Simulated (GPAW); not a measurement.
# BPH2O (SMILES B1OP1): TPSS/real-space grid (scalar-relativistic datasets)

Aim: a structure relaxation of BPH2O. 

The results are computed with GPAW 26.7.0.

3 further runs of the same task are left out: 2 that didn't finish, 1 set aside as unsound or not needed.

**1. The system as given**

BPH2O: 5 atoms, total charge 0, spin state singlet. SMILES: `B1OP1`. All atoms were displaced at random from a relaxed shape. The run starts from this shape.

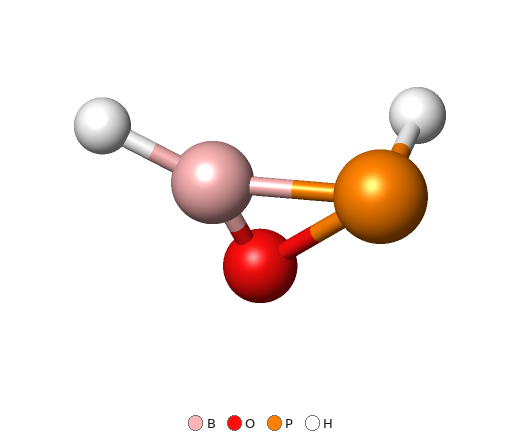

The structure, seen from a chosen angle (boron pink, oxygen red, phosphorus orange, hydrogen white).

**2. A structure relaxation at TPSS/real-space grid (scalar-relativistic datasets)**

relax.py

```python
from ase.io import write
from ase.io.zmatrix import parse_zmatrix
from ase.optimize import GPMin
from gpaw import GPAW

mol = parse_zmatrix("""
B
O 1 1.167484
P 2 1.786754 1 73.12193
H 1 1.306463 2 138.63017 3 176.78737
H 3 1.571317 2 86.38588 1 -94.78027
""")
mol.set_cell([8.0, 8.0, 8.0])
mol.center()

calc = GPAW(mode="fd",
            h=0.2,
            xc="TPSS",
            occupations={"name": "fermi-dirac", "width": 0.02},
            mixer={"name": "msr1", "beta": 0.4, "nmaxold": 10, "weight": 1.0},
            maxiter=80,
            symmetry="off",
            txt="-")
mol.calc = calc

opt = GPMin(mol, trajectory="run.traj")
converged = opt.run(fmax=0.05, steps=100)
print("Converged:", converged)
print(f"Final energy = {mol.get_potential_energy():.5f} eV")
print(f"r(P2-O1) = {mol.get_distance(2, 1):.4f} Ang")
print(f"r(O1-B0)                {mol.get_distance(1, 0):.4f} Ang")
write("relaxed.xyz", mol)
```

The run is started by

```sh
$ python relax.py
```

Output:

```text
[...]
Number of symmetries: 1
[...]
  Number of IBZ points: 1
[...]
Spin-components: 1 (collinear spins)
Bands:           14
[...]
  Valence electrons: 16.0
[...]
  Grid points: [40 40 40]
  Charge: 0.0  # |e|
[...]
    cutoffs:
[...]
occupation numbers:
  Fermi-Dirac:
[...]
xc functional:
  name: TPSS with 2 nearest neighbor stencil
[...]
|iter     |     time |      energy | eigst |  dens |
[...]
|iter:   1| 00:00:01 |   51.000791 | +2.13 |       |
[...]
Converged in 18 steps
[...]
dipole moment: (-0.153929, 0.062217, -0.011325)  # |e|*Ang
Fermi level: -4.802
[...]
Converged in 14 steps
[...]
Converged in 11 steps
[...]
Converged in 12 steps
[...]
Converged in 12 steps
[...]
|iter:   9| 00:03:00 |  -33.840423c| -7.55c| -5.54c|
Converged in 9 steps
[...]
Energy contributions relative to reference atoms: (reference = -12038.235852)
Energy contributions:
  Kinetic:          28.271407
  Coulomb:         -30.416681
  Zero:              0.618569
  External:          0.000000
  Xc:              -32.313719
  Entropy:          -0.000000
  Spinorbit:         0.000000
  ----------------------------
  Free energy:     -33.840423
  Extrapolated:    -33.840423
dipole moment: (-0.236928, 0.078744, -0.109152)  # |e|*Ang
Fermi level: -4.287
Eigenvalues  # (at kpt = [0.000, 0.000, 0.000])
| band index |      eig [eV] | occ [0-2] |
|------------|---------------|-----------|
|          0 |       -26.455 |     2.000 |
|          1 |       -15.592 |     2.000 |
|          2 |       -12.462 |     2.000 |
|          3 |       -11.161 |     2.000 |
|          4 |       -10.316 |     2.000 |
|          5 |        -9.550 |     2.000 |
|          6 |        -7.266 |     2.000 |
|          7 |        -6.444 |     2.000 |
|          8 |        -2.021 |     0.000 |
|          9 |        -1.639 |     0.000 |
|         10 |         0.146 |     0.000 |
|         11 |         0.800 |     0.000 |
[...]
Gap: 4.422 eV
Transition (v -> c):
[...]
Forces  # eV/Ang
|        x |        y |        z |
|----------|----------|----------|
| -0.03617 | -0.00925 | -0.01589 |  # B    0
| -0.01000 |  0.01290 |  0.00634 |  # O    1
|  0.02496 | -0.02689 |  0.01562 |  # P    2
|  0.03775 | -0.02342 |  0.00868 |  # H    3
| -0.02678 | -0.04152 | -0.00671 |  # H    4
Force computation time: 0.020  # s
GPMin:    9 hh:mm:ss      -33.840423        0.049858
Converged: True
Final energy = -33.84042 eV
r(P2-O1) = 1.8304 Ang
r(O1-B0)                1.3309 Ang
```

It took 3 min on 1 thread of Intel Xeon 6975P-C (Granite Rapids), shared host; peak memory 0.33 GiB.

The path in brief:

```
step  energy from the first frame kept (eV)  largest force (eV/Å)
   0                                 0.0000               13.7208
   1                                -0.2212                6.0479
   2                                -1.0830                1.7520
   3                                -1.1158                1.8218
   4                                -1.2458                0.5283
   5                                -1.2519                0.3344
   6                                -1.2555                0.1442
   7                                -1.2633                0.1254
   8                                -1.2659                0.0668
   9                                -1.2666                0.0499
```

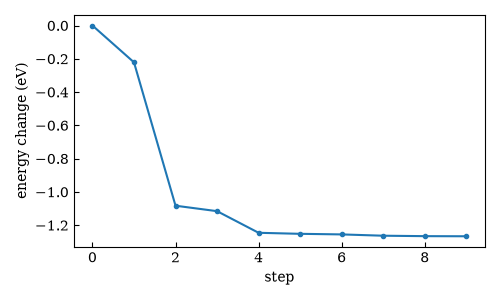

Energy along the run.

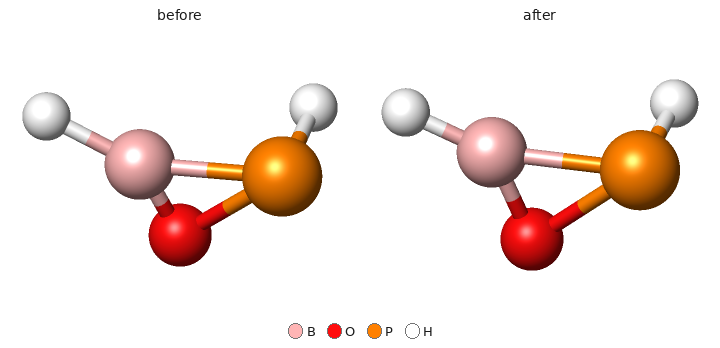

Before and after, at one scale.

After the run. Bond lengths: B1–O2 1.331 Å, B1–P3 1.878 Å, O2–P3 1.830 Å, B1–H4 1.182 Å, P3–H5 1.430 Å. Angles: B1–O2–P3 70.9°, O2–B1–P3 67.1°, B1–P3–O2 42.0°, O2–B1–H4 135.2°, P3–B1–H4 157.7°, B1–P3–H5 95.7°, O2–P3–H5 96.6°.

**3. Summary of results**

At TPSS/real-space grid (scalar-relativistic datasets):

```
                                              quantity        value
energy as printed (from the program's reference atoms)  -33.8404 eV
                                         dipole moment       1.31 D
                                           HOMO energy     -6.44 eV
                                           LUMO energy     -2.02 eV
                                         HOMO–LUMO gap      4.42 eV
```

In words: At the final geometry: Bond lengths: B1–O2 1.331 Å, B1–P3 1.878 Å, O2–P3 1.830 Å, B1–H4 1.182 Å, P3–H5 1.430 Å. Angles: B1–O2–P3 70.9°, O2–B1–P3 67.1°, B1–P3–O2 42.0°, O2–B1–H4 135.2°, P3–B1–H4 157.7°, B1–P3–H5 95.7°, O2–P3–H5 96.6°. The optimisation took 9 steps and changed the energy by -1.267 eV.
